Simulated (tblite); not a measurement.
# Geometry relaxation, with input and output: C₄H₁₂O₄Si (part 1 of 2)

- system: C₄H₁₂O₄Si
- method: GFN2-xTB geometry optimisation, gas phase (tblite 0.8.0)

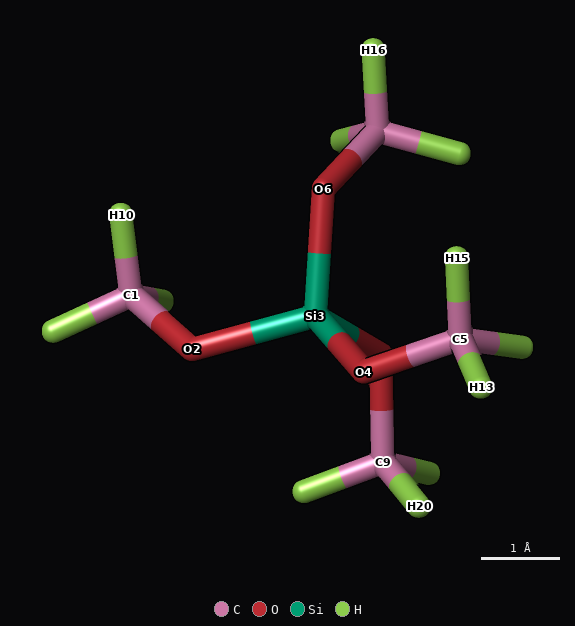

The starting structure (stick view, seen at a tilt; atoms are numbered from 1 in the order of the input). Bond lengths as drawn: C–H 1.09 to 1.11 Å, C–O 1.40 to 1.43 Å and O–Si 1.64 to 1.66 Å.

Input file:
```
{"job": {"xc": "GFN2-xTB", "basis": "xTB", "kind": "relax"}, "charge": 0, "multiplicity": 1}
C     -2.262900     1.075600     1.127600
O     -1.339000     0.061900     1.409100
Si     0.038900    -0.062300     0.484900
O      1.104300    -1.090200     1.191500
C      2.432900    -1.142400     0.719200
O      0.721100     1.439400     0.319300
C      0.817900     2.025400    -0.970100
O     -0.380500    -0.650700    -1.008600
C     -0.988100    -1.939600    -1.071700
H     -1.845100     2.072000     1.295100
H     -2.657900     0.992300     0.103400
H     -3.122300     0.963200     1.814400
H      2.970700    -1.909700     1.279600
H      2.468600    -1.413300    -0.352400
H      2.946100    -0.178400     0.875400
H      1.288200     3.004700    -0.850200
H      1.443700     1.421600    -1.630400
H     -0.175900     2.169500    -1.407400
H     -1.197900    -2.161500    -2.117900
H     -0.320200    -2.713200    -0.679900
H     -1.951600    -1.947300    -0.531500
```

The first line tells a small driver script what to run in tblite; the rest is the geometry in Å.

Run on 1 CPU thread, shared host.

Run as:
```bash
OMP_NUM_THREADS=1 python <driver script> task.json out
```

What the program printed:
```
step      E/eV     max force
  0    -893.15904    1.192
  1    -893.21703    0.759
  2    -893.24720    0.333
  3    -893.26307    0.307
  4    -893.27485    0.229
  5    -893.28574    0.272
  6    -893.29818    0.293
  7    -893.30813    0.237
  8    -893.31763    0.193
  9    -893.32809    0.266
 10    -893.33867    0.227
 11    -893.34700    0.281
 12    -893.35298    0.278
 13    -893.35885    0.228
 14    -893.36582    0.217
 15    -893.37134    0.150
 16    -893.37435    0.117
 17    -893.37636    0.107
 18    -893.37874    0.143
 19    -893.38201    0.182
 20    -893.38566    0.161
 21    -893.38935    0.137
 22    -893.39354    0.140
 23    -893.39899    0.198
 24    -893.40491    0.193
 25    -893.40885    0.158
 26    -893.41096    0.099
 27    -893.41248    0.104
 28    -893.41425    0.116
 29    -893.41644    0.111
 30    -893.41833    0.084
 31    -893.41959    0.060
 32    -893.42055    0.076
 33    -893.42160    0.076
 34    -893.42273    0.077
 35    -893.42385    0.067
 36    -893.42507    0.088
 37    -893.42677    0.113
 38    -893.42916    0.120
 39    -893.43163    0.127
 40    -893.43314    0.078
 41    -893.43379    0.053
 42    -893.43415    0.049
 43    -893.43437    0.030
 44    -893.43437    0.030
 45    -893.43444    0.021
 46    -893.43462    0.028
 47    -893.43471    0.033
 48    -893.43487    0.029
 49    -893.43500    0.027
 50    -893.43512    0.028
 51    -893.43523    0.026
 52    -893.43536    0.034
 53    -893.43552    0.037
 54    -893.43567    0.034
 55    -893.43580    0.029
 56    -893.43595    0.029
 57    -893.43618    0.037
 58    -893.43651    0.047
 59    -893.43696    0.060
 60    -893.43741    0.054
 61    -893.43776    0.034
 62    -893.43799    0.040
 63    -893.43816    0.034
 64    -893.43829    0.024
 65    -893.43838    0.017
 66    -893.43845    0.019
 67    -893.43852    0.020
 68    -893.43862    0.027
 69    -893.43873    0.029
 70    -893.43882    0.018
 71    -893.43886    0.016
 72    -893.43889    0.014
 73    -893.43893    0.017
 74    -893.43897    0.018
 75    -893.43902    0.019
 76    -893.43908    0.019
 77    -893.43915    0.024
 78    -893.43925    0.031
 79    -893.43938    0.029
 80    -893.43949    0.023
 81    -893.43961    0.027
 82    -893.43977    0.037
 83    -893.44005    0.047
 84    -893.44049    0.051
 85    -893.44095    0.055
 86    -893.44135    0.040
 87    -893.44166    0.034
 88    -893.44187    0.033
 89    -893.44201    0.039
 90    -893.44213    0.018
 91    -893.44221    0.018
 92    -893.44229    0.021
 93    -893.44242    0.024
 94    -893.44257    0.024
 95    -893.44273    0.025
 96    -893.44290    0.031
 97    -893.44312    0.042
 98    -893.44331    0.041
 99    -893.44358    0.047
100    -893.44382    0.033
101    -893.44416    0.028
102    -893.44433    0.031
103    -893.44454    0.025
104    -893.44461    0.019
105    -893.44469    0.016
106    -893.44477    0.019
107    -893.44486    0.024
108    -893.44495    0.031
109    -893.44505    0.033
110    -893.44519    0.034
111    -893.44543    0.032
112    -893.44578    0.041
113    -893.44624    0.045
114    -893.44679    0.061
115    -893.44272    0.311
116    -893.44741    0.053
117    -893.44771    0.049
118    -893.44737    0.176
119    -893.44859    0.037
120    -893.44888    0.033
121    -893.44928    0.080
122    -893.44966    0.037
123    -893.45003    0.031
124    -893.45054    0.047
125    -893.45071    0.035
126    -893.45084    0.034
127    -893.45097    0.029
128    -893.45114    0.021
129    -893.45127    0.023
130    -893.45143    0.030
131    -893.45159    0.033
132    -893.45177    0.029
133    -893.45196    0.023
134    -893.45215    0.027
135    -893.45232    0.029
136    -893.45251    0.036
137    -893.45273    0.036
138    -893.45300    0.043
139    -893.45332    0.048
140    -893.45368    0.048
141    -893.45404    0.047
142    -893.45441    0.043
143    -893.45476    0.039
144    -893.45506    0.036
145    -893.45530    0.030
146    -893.45537    0.075
147    -893.45564    0.029
148    -893.45581    0.024
149    -893.45615    0.025
150    -893.45629    0.027
151    -893.45651    0.033
152    -893.45670    0.027
153    -893.45691    0.029
154    -893.45714    0.033
155    -893.45743    0.046
156    -893.45771    0.058
157    -893.45774    0.085
158    -893.45830    0.036
159    -893.45857    0.028
160    -893.45909    0.036
161    -893.45931    0.043
162    -893.45967    0.048
163    -893.46001    0.037
164    -893.46030    0.040
165    -893.46059    0.042
166    -893.46092    0.044
167    -893.46130    0.045
168    -893.46154    0.025
169    -893.46167    0.031
170    -893.46176    0.021
171    -893.46184    0.017
172    -893.46194    0.014
173    -893.46198    0.012
174    -893.46203    0.012
175    -893.46206    0.013
176    -893.46210    0.010
177    -893.46214    0.012
178    -893.46217    0.012
179    -893.46219    0.010
180    -893.46222    0.012
181    -893.46225    0.013
182    -893.46229    0.012
183    -893.46234    0.013
184    -893.46239    0.015
185    -893.46243    0.020
186    -893.46247    0.013
187    -893.46251    0.011
188    -893.46254    0.011
189    -893.46261    0.018
190    -893.46268    0.021
191    -893.46276    0.020
192    -893.46282    0.019
193    -893.46289    0.023
194    -893.46297    0.024
195    -893.46308    0.024
196    -893.46319    0.026
197    -893.46330    0.028
198    -893.46343    0.025
199    -893.46359    0.029
200    -893.46374    0.024
201    -893.46385    0.021
202    -893.46392    0.017
203    -893.46397    0.014
204    -893.46400    0.012
205    -893.46402    0.012
206    -893.46404    0.010
207    -893.46405    0.010
208    -893.46407    0.009
209    -893.46409    0.010
210    -893.46411    0.013
211    -893.46413    0.016
212    -893.46417    0.017
213    -893.46423    0.021
214    -893.46432    0.019
215    -893.46443    0.020
216    -893.46458    0.025
217    -893.46478    0.033
218    -893.46502    0.039
219    -893.46527    0.041
220    -893.46551    0.033
221    -893.46573    0.027
222    -893.46589    0.038
223    -893.46602    0.029
224    -893.46615    0.021
225    -893.46628    0.030
226    -893.46635    0.029
227    -893.46642    0.019
228    -893.46647    0.011
229    -893.46649    0.011
230    -893.46651    0.010
231    -893.46652    0.008
232    -893.46653    0.006
233    -893.46654    0.005
234    -893.46654    0.005
235    -893.46655    0.006
236    -893.46655    0.005
237    -893.46656    0.004
238    -893.46656    0.005
239    -893.46657    0.006
240    -893.46657    0.007
241    -893.46658    0.005
242    -893.46659    0.006
243    -893.46660    0.006
244    -893.46661    0.007
245    -893.46662    0.008
246    -893.46663    0.007
247    -893.46664    0.007
248    -893.46665    0.008
249    -893.46667    0.009
250    -893.46668    0.009
251    -893.46669    0.010
252    -893.46671    0.011
253    -893.46673    0.013
254    -893.46675    0.013
255    -893.46677    0.011
256    -893.46680    0.008
257    -893.46681    0.008
258    -893.46682    0.009
259    -893.46684    0.007
260    -893.46685    0.006
261    -893.46686    0.007
262    -893.46688    0.009
263    -893.46689    0.007
264    -893.46690    0.006
265    -893.46691    0.005
266    -893.46691    0.006
267    -893.46691    0.005
268    -893.46692    0.004
269    -893.46692    0.004
```

Trajectory as extended XYZ (Å, eV, eV/Å), 10 of the 12 frames kept, from step=0 to step=269:
```
21
Properties=species:S:1:pos:R:3:forces:R:3 step=0 energy=-893.15904
C    -2.2629    1.0756    1.1276   -0.8040   0.0630   0.2330
O    -1.3390    0.0619    1.4091    1.0550  -0.2010  -0.3370
Si    0.0389   -0.0623    0.4849   -0.2950   0.3990   0.3530
O     1.1043   -1.0902    1.1915   -0.2810   0.3840  -0.0730
C     2.4329   -1.1424    0.7192    0.2550   0.0170  -0.1280
O     0.7211    1.4394    0.3193   -0.4320  -0.8670  -0.6940
C     0.8179    2.0254   -0.9701    0.1190   0.4260   0.1750
O    -0.3805   -0.6507   -1.0086   -0.0620  -0.2890   0.4480
C    -0.9881   -1.9396   -1.0717   -0.2570   0.1690  -0.1820
H    -1.8451    2.0720    1.2951    0.1170  -0.1130  -0.1800
H    -2.6579    0.9923    0.1034    0.2490   0.1010   0.1520
H    -3.1223    0.9632    1.8144    0.3680  -0.1120  -0.1430
H     2.9707   -1.9097    1.2796   -0.1630  -0.0010   0.0730
H     2.4686   -1.4133   -0.3524   -0.0550   0.2130   0.3610
H     2.9461   -0.1784    0.8754   -0.2500  -0.2790  -0.1540
H     1.2882    3.0047   -0.8502   -0.0130  -0.0390   0.0940
H     1.4437    1.4216   -1.6304   -0.1790  -0.0250   0.0130
H    -0.1759    2.1695   -1.4074    0.1880  -0.1430  -0.0060
H    -1.1979   -2.1615   -2.1179    0.0940   0.1230  -0.1080
H    -0.3202   -2.7132   -0.6799   -0.1430   0.1850   0.1140
H    -1.9516   -1.9473   -0.5315    0.4890  -0.0090  -0.0120
21
Properties=species:S:1:pos:R:3:forces:R:3 step=24 energy=-893.40491
C    -2.2476    1.0082    1.2578   -0.1790   0.0330   0.0100
O    -1.1763    0.1393    1.4847    0.1080  -0.0770   0.0170
Si    0.0491   -0.0166    0.4343   -0.0260   0.0680   0.0530
O     1.0814   -0.9172    1.2937   -0.0140  -0.0240   0.0710
C     2.3868   -1.1727    0.8558    0.1020  -0.0300  -0.0510
O     0.7151    1.4149    0.0628   -0.0020  -0.0290   0.0460
C     0.8529    2.1407   -1.1295   -0.0110   0.0200   0.0100
O    -0.4029   -0.7162   -0.9725    0.0340   0.0630  -0.1790
C    -1.0132   -1.9682   -1.1588   -0.0680  -0.0300  -0.0060
H    -1.9189    2.0445    1.3541   -0.0400   0.0250   0.0620
H    -2.6589    0.8760    0.2543   -0.0350  -0.0220  -0.0210
H    -3.0225    0.7859    1.9945    0.0690   0.0600  -0.0080
H     2.8060   -1.9570    1.4869    0.0090   0.0600   0.0200
H     2.3943   -1.5045   -0.1862    0.0150  -0.0240   0.0230
H     2.9900   -0.2636    0.9275    0.0150  -0.0790   0.0380
H     1.3256    3.0948   -0.8876    0.0060  -0.0370   0.0580
H     1.4791    1.5975   -1.8356    0.0200  -0.0400  -0.0880
H    -0.1186    2.3308   -1.5840   -0.0670  -0.0190  -0.0610
H    -1.1714   -2.0933   -2.2295   -0.0200  -0.0060  -0.0430
H    -0.3900   -2.7804   -0.7867    0.1560   0.0000   0.0340
H    -1.9689   -2.0259   -0.6366   -0.0690   0.0890   0.0160
21
Properties=species:S:1:pos:R:3:forces:R:3 step=48 energy=-893.43487
C    -2.2758    0.9709    1.3216    0.0070  -0.0050  -0.0010
O    -1.1489    0.1449    1.4329    0.0010   0.0280  -0.0090
Si    0.0714    0.0244    0.3717   -0.0050  -0.0070   0.0020
O     1.0644   -0.8998    1.2560    0.0070   0.0110  -0.0100
C     2.3877   -1.2281    0.9287   -0.0060  -0.0040   0.0050
O     0.7616    1.4428   -0.0035   -0.0040  -0.0110   0.0070
C     0.8457    2.1562   -1.2111   -0.0050  -0.0070   0.0070
O    -0.3750   -0.6470   -1.0584   -0.0020  -0.0070   0.0270
C    -0.9910   -1.9051   -1.2016    0.0050   0.0100   0.0000
H    -1.9914    2.0222    1.4120    0.0030  -0.0190  -0.0100
H    -2.7815    0.8273    0.3626    0.0100   0.0010   0.0090
H    -2.9566    0.7089    2.1323    0.0070   0.0050  -0.0030
H     2.7306   -1.9684    1.6518    0.0040   0.0030   0.0060
H     2.4545   -1.6459   -0.0791    0.0020   0.0010   0.0060
H     3.0249   -0.3428    0.9819   -0.0120  -0.0050  -0.0070
H     1.3188    3.1129   -0.9856   -0.0030   0.0040  -0.0080
H     1.4506    1.6123   -1.9388   -0.0080  -0.0130   0.0030
H    -0.1440    2.3283   -1.6372   -0.0100  -0.0040   0.0050
H    -1.1675   -2.0641   -2.2661    0.0070   0.0000   0.0110
H    -0.3478   -2.6959   -0.8096   -0.0040   0.0070  -0.0250
H    -1.9396   -1.9371   -0.6610    0.0070   0.0140  -0.0160
```

The GFN2-xTB geometry optimisation behind this (21 atoms in its input) took 1.7 s of wall time on one thread of Arm Neoverse V2. The machine was shared, so the time is rough.
